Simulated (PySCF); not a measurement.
**Single-point calculation of AcH3O3**

The run: single-point calculation of AcH3O3 (Ac(OH)3), multiplicity 3. Method and program: UKS PBE, Ac Stuttgart RSC 1997 with ECP60, O def2-SVP, H def2-SVP; non-relativistic Hamiltonian with a scalar-relativistic core potential; density fitting (PySCF 2.14.0).

The run did not end well. It belongs to a series of runs on one base structure; here: multiplicity 3 at the relaxed geometry.

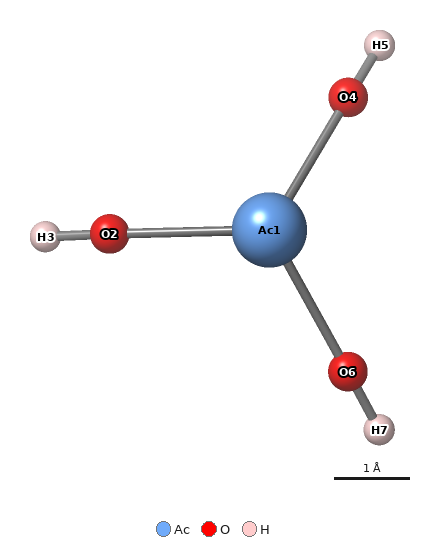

Figure 1. The input geometry (ball-and-stick view, seen at a tilt; atoms are numbered from 1 in the order of the input). Sticks mark near contacts. Bond lengths as drawn: Ac–O 2.23 Å and H–O 0.97 Å.

### Input
```python
mol = gto.M(atom='''
Ac    -0.00000    -0.00000    -0.61878
O      2.12888    -0.00001     0.04538
H      2.98324    -0.00001     0.50200
O     -1.06443     1.84366     0.04538
H     -1.49162     2.58357     0.50200
O     -1.06444    -1.84366     0.04538
H     -1.49163    -2.58356     0.50200''',
    basis={'Ac': 'Stuttgart RSC 1997', 'O': 'def2-SVP', 'H': 'def2-SVP'},
    ecp={'Ac': 'Stuttgart RSC 1997'},
    charge=0, spin=2)
mf = dft.UKS(mol, xc='PBE')
mf.grids.atom_grid = (50, 194)  # f atoms: at least (60, 302), unpruned
mf = mf.density_fit()  # Ac AutoAux, O def2-universal-JKFIT, H def2-universal-JKFIT
mf.conv_tol = 1e-08; mf.max_cycle = 55
mf.kernel(dm0)
```

The script is an equivalent of the set-up of the self-consistent field. The run itself was carried out by a driver, which started from the orbitals of the step before it where there was one and computed the further properties.

Run as:
```bash
OMP_NUM_THREADS=4 python <driver script>
```

### What the program printed
```
init E= -614.712364114133
  HOMO = -0.144312384335  LUMO = -0.139204042672  gap/eV = 0.13901
cycle= 1 E= -584.797216955953  delta_E= 29.9  |g|= 5.83  |ddm|= 6.87
cycle= 2 E= -567.516971325524  delta_E= 17.3  |g|= 6.53  |ddm|= 10.3
cycle= 3 E= -602.077111955674  delta_E= -34.6  |g|= 1.22  |ddm|= 13.1
cycle= 4 E= -597.731797832497  delta_E= 4.35  |g|= 2.57  |ddm|= 10.4
cycle= 5 E= -601.899495605247  delta_E= -4.17  |g|= 1.32  |ddm|=  2.8
cycle= 6 E= -602.69343989949  delta_E= -0.794  |g|= 0.209  |ddm|=  1.4
cycle= 7 E= -602.431833350233  delta_E= 0.262  |g|= 0.688  |ddm|= 1.37
cycle= 8 E= -602.551130095062  delta_E= -0.119  |g|= 0.487  |ddm|= 0.304
cycle= 9 E= -602.621323696597  delta_E= -0.0702  |g|= 0.41  |ddm|= 0.864
cycle= 10 E= -602.6556707893  delta_E= -0.0343  |g|= 0.338  |ddm|= 0.888
cycle= 11 E= -602.639803717097  delta_E= 0.0159  |g|= 0.356  |ddm|= 0.564
cycle= 12 E= -602.65101543545  delta_E= -0.0112  |g|= 0.344  |ddm|= 0.267
cycle= 13 E= -602.72678686652  delta_E= -0.0758  |g|= 0.0932  |ddm|= 0.431
cycle= 14 E= -602.726467978544  delta_E= 0.000319  |g|= 0.099  |ddm|= 0.305
cycle= 15 E= -602.729507548833  delta_E= -0.00304  |g|= 0.0706  |ddm|= 0.0901
cycle= 16 E= -602.722978958918  delta_E= 0.00653  |g|= 0.123  |ddm|= 0.121
cycle= 17 E= -602.723682035043  delta_E= -0.000703  |g|= 0.119  |ddm|= 0.234
cycle= 18 E= -602.727509021402  delta_E= -0.00383  |g|= 0.0912  |ddm|= 0.0725
cycle= 19 E= -602.725109990634  delta_E= 0.0024  |g|= 0.11  |ddm|= 0.0345
cycle= 20 E= -602.73124005368  delta_E= -0.00613  |g|= 0.0466  |ddm|= 0.117
...
cycle= 35 E= -465.085625272251  delta_E= -219  |g|= 15.5  |ddm|= 3.41e+03
cycle= 36 E= -460.48691433314  delta_E=  4.6  |g|= 15.9  |ddm|=  869
cycle= 37 E= -459.938539250405  delta_E= 0.548  |g|= 15.9  |ddm|= 71.9
cycle= 38 E= -464.195461369804  delta_E= -4.26  |g|= 15.5  |ddm|=  893
cycle= 39 E= -464.510758486705  delta_E= -0.315  |g|= 15.5  |ddm|= 31.8
cycle= 40 E= -464.736281312631  delta_E= -0.226  |g|= 15.5  |ddm|= 30.8
cycle= 41 E= -463.908512139192  delta_E= 0.828  |g|= 15.6  |ddm|=  151
cycle= 42 E= -461.868096650109  delta_E= 2.04  |g|= 15.8  |ddm|=  387
cycle= 43 E= -461.505455981875  delta_E= 0.363  |g|= 15.8  |ddm|= 81.7
cycle= 44 E= -462.281692713816  delta_E= -0.776  |g|= 15.7  |ddm|=  178
cycle= 45 E= -246.067315497832  delta_E=  216  |g|= 9.82  |ddm|= 3.84e+03
cycle= 46 E= -462.448534747819  delta_E= -216  |g|= 15.7  |ddm|= 3.81e+03
cycle= 47 E= -462.133340768777  delta_E= 0.315  |g|= 15.7  |ddm|= 66.3
cycle= 48 E= -462.1932699791  delta_E= -0.0599  |g|= 15.7  |ddm|= 5.73
cycle= 49 E= -460.553221116862  delta_E= 1.64  |g|= 15.9  |ddm|=  358
cycle= 50 E= -461.3253388829  delta_E= -0.772  |g|= 15.8  |ddm|=  177
cycle= 51 E= -461.001542194663  delta_E= 0.324  |g|= 15.8  |ddm|= 89.2
cycle= 52 E= -460.568009437019  delta_E= 0.434  |g|= 15.9  |ddm|=   89
cycle= 53 E= -460.134841925613  delta_E= 0.433  |g|= 15.9  |ddm|=  106
cycle= 54 E= -459.869850624437  delta_E= 0.265  |g|= 15.9  |ddm|= 47.6
cycle= 55 E= -461.924231998991  delta_E= -2.05  |g|= 15.8  |ddm|=  427
```

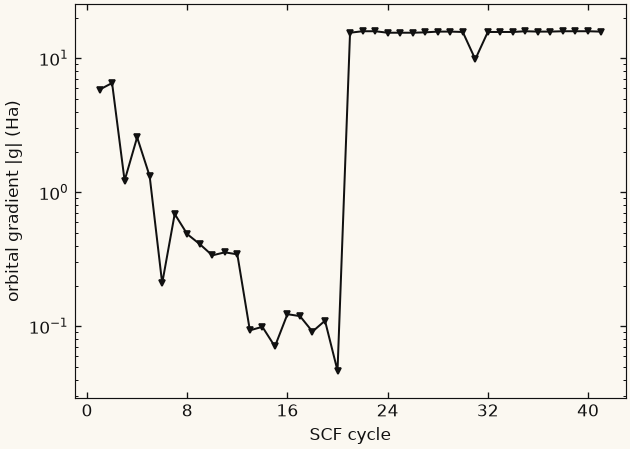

Figure 2. Convergence of the self-consistent field: orbital gradient |g| against the SCF cycle. All cycles printed in the log are drawn one after another.

```
SCF not converged.
```

### What the run reported

```json
{"quantity": "outcome", "value": "not converged"}
{"quantity": "hardware", "value": "4 threads of Arm Neoverse V2, 24 GiB of memory available, shared host"}
{"quantity": "wall time", "value": "64 s (CPU time 4.3 min)"}
{"quantity": "peak memory", "value": "1.5 GiB"}
```

### What went wrong

The run did not converge. Its last values are not results. The SCF reached its limit of 55 cycles.
